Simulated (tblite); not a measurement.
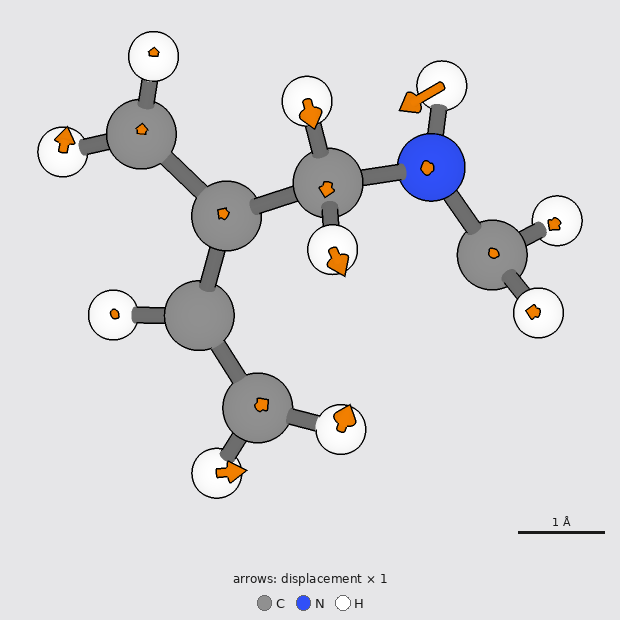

A relaxation of C6H10N (multiplicity 2). The starting structure is drawn; orange arrows show the displacements, at their true length. The two geometries are superimposed by the best rigid fit.

Style: ball-and-stick. Shown at a tilt.

These are results of GFN2-xTB geometry optimisation, gas phase (tblite 0.8.0), not measurements. 

Q: Which element moves most?

A: Hydrogen: up to 0.70 Å, against 0.20 Å for carbon.

Q: Describe the change and its energy.

A: The atom that moves furthest after the best rigid fit is an H atom (0.70 Å). By element the largest moves are H 0.70 Å, C 0.20 Å, N 0.18 Å. Among the contacts that change: C–N 1.398 → 1.455 Å, C–H 1.126 → 1.073 Å, H–N 1.060 → 1.012 Å, C–C 1.387 → 1.342 Å. Among the angles between lasting bonds that change: H–C–H 106.7° → 119.9°, C–C–C 132.4° → 119.2°, N–C–C 118.8° → 110.2°. Among other motions, groups turn about C–N by about 35°. The energy falls by 0.935 eV in 53 geometry steps. The run took 0.45 s on 1 thread of Arm Neoverse N1 (shared host).
